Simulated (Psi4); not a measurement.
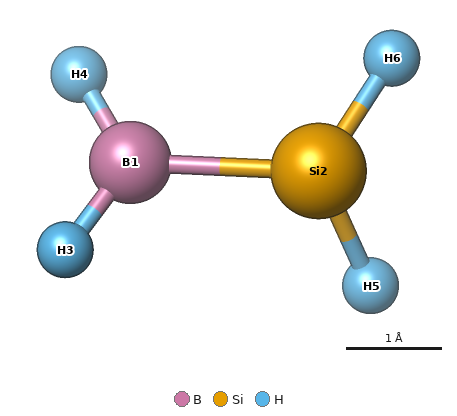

**Figure 1.** The input geometry (ball-and-stick view, seen on its broad side; atoms are numbered from 1 in the order of the input). Bond lengths as drawn: B–H 1.19 to 1.20 Å, B–Si 2.01 Å and H–Si 1.49 Å.

**Single-point calculation, with input and output: BSiH4**

- system: BSiH4, multiplicity 2
- method: MP2/def2-SVP, UHF (Psi4 1.11)

### Log
```
Psi4 1.11 release

    SCF Algorithm Type (re)set to DF.

   => Loading Basis Set <=

    Name: DEF2-SVP
    Role: ORBITAL
    Keyword: BASIS

         ---------------------------------------------------------
                                   SCF
                              UHF Reference
                        1 Threads,   1525 MiB Core
         ---------------------------------------------------------

  ==> Geometry <==

    Molecular point group: c1
    Full point group: C1

    Geometry (in Angstrom), charge = 0, multiplicity = 2:

       Center              X                  Y                   Z               Mass
    ------------   -----------------  -----------------  -----------------  -----------------
         B           -0.104881411757    -1.377683257927     0.217536455367    11.009305360000
         SI           0.027418588243     0.596616742073    -0.135263544633    27.976926534650
         H           -1.187681411757    -1.879283257927     0.303336455367     1.007825032230
         H            0.844718588243    -2.091183257927     0.348636455367     1.007825032230
         H           -0.685281411757     1.328016742073     0.952836455367     1.007825032230
         H            1.412818588243     1.130116742073    -0.226263544633     1.007825032230

  Running in c1 symmetry.

  Rotational constants: A =      2.88660  B =      0.38189  C =      0.35302 [cm^-1]
  Rotational constants: A =  86538.03445  B =  11448.64213  C =  10583.23443 [MHz]
  Nuclear repulsion =   40.937662769699372

  Charge       = 0
  Multiplicity = 2
  Electrons    = 23
  Nalpha       = 12
  Nbeta        = 11

  ==> Algorithm <==

  SCF Algorithm Type is DF.
  DIIS enabled.
  MOM disabled.
  Fractional occupation disabled.
  Guess Type is SAD.
  Energy threshold   = 1.00e-08
  Density threshold  = 1.00e-08
  Integral threshold = 1.00e-12

  ==> Primary Basis <==

  Basis Set: DEF2-SVP
    Blend: DEF2-SVP
    Number of shells: 26
    Number of basis functions: 52
    Number of Cartesian functions: 54
    Spherical Harmonics?: true
    Max angular momentum: 2

   => Loading Basis Set <=

    Name: (DEF2-SVP AUX)
    Role: JKFIT
    Keyword: DF_BASIS_SCF

  ==> Integral Setup <==

  DFHelper Memory: AOs need 0.007 GiB; user supplied 1.118 GiB.
  SCF_SUBTYPE=INCORE selected. In-core MEM_DF algorithm will be used.
  Using in-core AOs.

  ==> MemDFJK: Density-Fitted J/K Matrices <==

    J tasked:                   Yes
    K tasked:                   Yes
    wK tasked:                   No
    Memory [MiB]:              1144
    Algorithm:                 Core
    Schwarz Cutoff:           1E-12
    Mask sparsity (%):       0.0740
    Fitting Condition:        1E-10

   => Auxiliary Basis Set <=

  Basis Set: (DEF2-SVP AUX)
    Blend: DEF2-UNIVERSAL-JKFIT
    Number of shells: 87
    Number of basis functions: 275
    Number of Cartesian functions: 324
    Spherical Harmonics?: true
    Max angular momentum: 4

  Minimum eigenvalue in the overlap matrix is 7.0452001369E-03.
  Reciprocal condition number of the overlap matrix is 1.5843495947E-03.
    Using symmetric orthogonalization.

  ==> Pre-Iterations <==

  SCF Guess: Superposition of Atomic Densities via on-the-fly atomic UHF (no occupation information).

   -------------------------
    Irrep   Nso     Nmo
   -------------------------
     A         52      52
   -------------------------
    Total      52      52
   -------------------------

  ==> Iterations <==

                           Total Energy        Delta E     RMS |[F,P]|

   @DF-UHF iter SAD:  -314.89160055865182   -3.14892e+02   0.00000e+00
   @DF-UHF iter   1:  -315.69306068217662   -8.01460e-01   3.57831e-03 DIIS/ADIIS
   @DF-UHF iter   2:  -315.74026751683635   -4.72068e-02   1.64089e-03 DIIS/ADIIS
   @DF-UHF iter   3:  -315.74988768497712   -9.62017e-03   7.10992e-04 DIIS/ADIIS
   @DF-UHF iter   4:  -315.75526821953139   -5.38053e-03   3.56787e-04 DIIS/ADIIS
   @DF-UHF iter   5:  -315.75709005098724   -1.82183e-03   1.33168e-04 DIIS/ADIIS
   @DF-UHF iter   6:  -315.75731746248454   -2.27411e-04   4.70915e-05 DIIS
   @DF-UHF iter   7:  -315.75734279487705   -2.53324e-05   2.01513e-05 DIIS
   @DF-UHF iter   8:  -315.75734833555748   -5.54068e-06   8.11186e-06 DIIS
   @DF-UHF iter   9:  -315.75734924949609   -9.13939e-07   3.97669e-06 DIIS
   @DF-UHF iter  10:  -315.75734950385203   -2.54356e-07   1.69465e-06 DIIS
   @DF-UHF iter  11:  -315.75734954478241   -4.09304e-08   6.44652e-07 DIIS
   @DF-UHF iter  12:  -315.75734954946319   -4.68077e-09   2.25888e-07 DIIS
   @DF-UHF iter  13:  -315.75734954991179   -4.48608e-10   7.92017e-08 DIIS
   @DF-UHF iter  14:  -315.75734954996341   -5.16138e-11   3.00268e-08 DIIS
   @DF-UHF iter  15:  -315.75734954997108   -7.67386e-12   1.00347e-08 DIIS
   @DF-UHF iter  16:  -315.75734954997193   -8.52651e-13   3.96110e-09 DIIS
  Energy and wave function converged.

  ==> Post-Iterations <==

   @Spin Contamination Metric:   1.718740746E-02
   @S^2 Expected:                7.500000000E-01
   @S^2 Observed:                7.671874075E-01
   @S   Expected:                5.000000000E-01
   @S   Observed:                5.000000000E-01

    Orbital Energies [Eh]
    ---------------------

    Alpha Occupied:

       1A    -68.751098     2A     -7.624706     3A     -6.126750
       4A     -4.243029     5A     -4.233528     6A     -4.232983
       7A     -0.749679     8A     -0.646695     9A     -0.514718
      10A     -0.472071    11A     -0.430790    12A     -0.331526

    Alpha Virtual:

      13A      0.053209    14A      0.174243    15A      0.198767
      16A      0.229724    17A      0.266074    18A      0.280843
      19A      0.317461    20A      0.369394    21A      0.407043
      22A      0.414800    23A      0.483848    24A      0.505092
      25A      0.544266    26A      0.629332    27A      0.681142
      28A      0.698465    29A      0.720352    30A      0.752994
      31A      0.838680    32A      0.892748    33A      0.905837
      34A      1.064461    35A      1.135364    36A      1.182338
      37A      1.355733    38A      1.554303    39A      1.618123
      40A      1.630701    41A      1.713209    42A      1.819951
      43A      1.851167    44A      1.967521    45A      2.025899
      46A      2.068089    47A      2.117217    48A      2.301608
      49A      2.403361    50A      2.483248    51A      2.819445
      52A      2.893418

    Beta Occupied:

       1A    -68.745605     2A     -7.623941     3A     -6.118733
       4A     -4.229602     5A     -4.229323     6A     -4.221871
       7A     -0.717372     8A     -0.627303     9A     -0.510412
      10A     -0.468493    11A     -0.421689

    Beta Virtual:

      12A      0.019569    13A      0.096841    14A      0.198629
      15A      0.219810    16A      0.251321    17A      0.270613
      18A      0.302121    19A      0.331001    20A      0.381149
      21A      0.410572    22A      0.422299    23A      0.498277
      24A      0.523039    25A      0.589335    26A      0.662070
      27A      0.697031    28A      0.719608    29A      0.743991
      30A      0.790531    31A      0.864777    32A      0.896075
      33A      0.914580    34A      1.075782    35A      1.142774
      36A      1.187436    37A      1.364035    38A      1.556928
      39A      1.621392    40A      1.633294    41A      1.715361
      42A      1.825285    43A      1.854011    44A      1.969011
      45A      2.027296    46A      2.070243    47A      2.119189
      48A      2.303433    49A      2.404764    50A      2.486846
      51A      2.820267    52A      2.894280

    Final Occupation by Irrep:
              A
    DOCC [    11 ]
    SOCC [     1 ]
    NA   [    12 ]
    NB   [    11 ]

  @DF-UHF Final Energy:  -315.75734954997193

   => Energetics <=

    Nuclear Repulsion Energy =             40.9376627696993722
    One-Electron Energy =                -517.1181082715821731
    Two-Electron Energy =                 160.4230959519107955
    Total Energy =                       -315.7573495499719911

  UHF NO Occupations:
  HONO-2 :   10  A 1.9992354
  HONO-1 :   11  A 1.9926191
  HONO-0 :   12  A 1.0000000
  LUNO+0 :   13  A 0.0073809
  LUNO+1 :   14  A 0.0007646
  LUNO+2 :   15  A 0.0003774
  LUNO+3 :   16  A 0.0000784

Computation Completed

Properties will be evaluated at   0.000000,   0.000000,   0.000000 [a0]

Properties computed using the SCF density matrix

 Multipole Moments:

 ------------------------------------------------------------------------------------
     Multipole            Electronic (a.u.)      Nuclear  (a.u.)        Total (a.u.)
 ------------------------------------------------------------------------------------

 L = 1.  Multiply by 2.5417464519 to convert [e a0] to [Debye]
 Dipole X            :         -0.5089187            0.4611452           -0.0477736
 Dipole Y            :          0.0170404           -0.0909240           -0.0738837
 Dipole Z            :         -1.1718188            1.0819409           -0.0898779
 Magnitude           :                                                    0.1257742

 ------------------------------------------------------------------------------------

	total time  =          1 seconds =       0.02 minutes

  //>>>>>>>>>>>>>>>>>>>>>>>>>>>>>>>>>>>//
  //               DFMP2               //
  //<<<<<<<<<<<<<<<<<<<<<<<<<<<<<<<<<<<//

   => Loading Basis Set <=

    Name: (DEF2-SVP AUX)
    Role: RIFIT
    Keyword: DF_BASIS_MP2

	 --------------------------------------------------------
	                          DF-MP2
	      2nd-Order Density-Fitted Moller-Plesset Theory
	              UMP2 Wavefunction,   1 Threads

	 --------------------------------------------------------

	 --------------------------------------------------------
	                 NBF =    52, NAUX =   166
	 --------------------------------------------------------
	   CLASS    FOCC     OCC    AOCC    AVIR     VIR    FVIR
	   ALPHA       6      12       6      40      40       0
	    BETA       6      11       5      41      41       0
	 --------------------------------------------------------

	-----------------------------------------------------------
	 ==================> DF-MP2 Energies <====================
	-----------------------------------------------------------
	 Reference Energy          =    -315.7573495499719343 [Eh]
	 Singles Energy            =      -0.0000000000000000 [Eh]
	 Same-Spin Energy          =      -0.0250704813244843 [Eh]
	 Opposite-Spin Energy      =      -0.1431051240335881 [Eh]
	 Correlation Energy        =      -0.1681756053580725 [Eh]
	 Total Energy              =    -315.9255251553299786 [Eh]
	-----------------------------------------------------------
	 ================> DF-SCS-MP2 Energies <==================
	-----------------------------------------------------------
	 SCS Same-Spin Scale       =       0.3333333333333333 [-]
	 SCS Opposite-Spin Scale   =       1.2000000000000000 [-]
	 SCS Same-Spin Energy      =      -0.0083568271081614 [Eh]
	 SCS Opposite-Spin Energy  =      -0.1717261488403058 [Eh]
	 SCS Correlation Energy    =      -0.1800829759484672 [Eh]
	 SCS Total Energy          =    -315.9374325259204284 [Eh]
	-----------------------------------------------------------

	total time  =          0 seconds =       0.00 minutes

  Variable Map:
  ----------------------------------------------------------------------------
  "CURRENT CORRELATION ENERGY"           =>      -0.168175605358
  "CURRENT ENERGY"                       =>    -315.925525155330
  "CURRENT REFERENCE ENERGY"             =>    -315.757349549972
  "CUSTOM SCS-MP2 CORRELATION ENERGY"    =>      -0.180082975948
  "CUSTOM SCS-MP2 TOTAL ENERGY"          =>    -315.937432525920
  "DD SOLVATION ENERGY"                  =>       0.000000000000
  "HF KINETIC ENERGY"                    =>     315.573661823532
  "HF POTENTIAL ENERGY"                  =>    -631.331011373504
  "HF TOTAL ENERGY"                      =>    -315.757349549972
  "HF VIRIAL RATIO"                      =>       2.000582075593
  "MP2 CORRELATION ENERGY"               =>      -0.168175605358
  "MP2 DOUBLES ENERGY"                   =>      -0.168175605358
  "MP2 OPPOSITE-SPIN CORRELATION ENERGY" =>      -0.143105124034
  "MP2 SAME-SPIN CORRELATION ENERGY"     =>      -0.025070481324
  "MP2 SINGLES ENERGY"                   =>      -0.000000000000
  "MP2 TOTAL ENERGY"                     =>    -315.925525155330
  "NUCLEAR REPULSION ENERGY"             =>      40.937662769699
  "ONE-ELECTRON ENERGY"                  =>    -517.118108271582
  "PCM POLARIZATION ENERGY"              =>       0.000000000000
  "PE ENERGY"                            =>       0.000000000000
  "SCF ITERATION ENERGY"                 =>    -315.757349549972
  "SCF ITERATIONS"                       =>      16.000000000000
  "SCF TOTAL ENERGY"                     =>    -315.757349549972
  "SCS-MP2 CORRELATION ENERGY"           =>      -0.180082975948
  "SCS-MP2 TOTAL ENERGY"                 =>    -315.937432525920
  "TWO-ELECTRON ENERGY"                  =>     160.423095951911

  Array Variable Map:
  ----------------------------------------------------------------------------
  "CURRENT DIPOLE"                       =>      -0.047773551351 ... -0.089877905252 1 by 3
  "SCF DIPOLE"                           =>      -0.047773551351 ... -0.089877905252 1 by 3
  "SCF TOTAL ENERGIES"                   =>    -314.891600558652 ... -315.757349549972 1 by 17

    Psi4 run time: 0:00:01.23
```

This output came from the following input.

### The input (input.in)
```
memory 1600 MB

molecule m {
  0 2
  B     -0.043200    -1.189000     0.204300
  Si     0.089100     0.785300    -0.148500
  H     -1.126000    -1.690600     0.290100
  H      0.906400    -1.902500     0.335400
  H     -0.623600     1.516700     0.939600
  H      1.474500     1.318800    -0.239500
  symmetry c1
}

set {
  basis def2-SVP
  reference uhf
  num_frozen_docc 6
}

e, wfn = energy('mp2', return_wfn=True)
print_variables()
```

Launched with:
```bash
psi4 input.in input.out -n 1
```

### Key numbers

- outcome: converged
- total energy: −315.925525 hartree
- SCF energy: −315.757350 hartree
- MP2 energy: −315.925525 hartree
- correlation energy: −0.168176 hartree
- basis functions: 52
- ⟨S²⟩: 0.767
- hardware: 1 thread of Intel Xeon @ 2.50GHz (Skylake/Cascade Lake), 96 GiB of memory available, shared host
- wall time: 2.5 s
- peak memory: 0.19 GiB
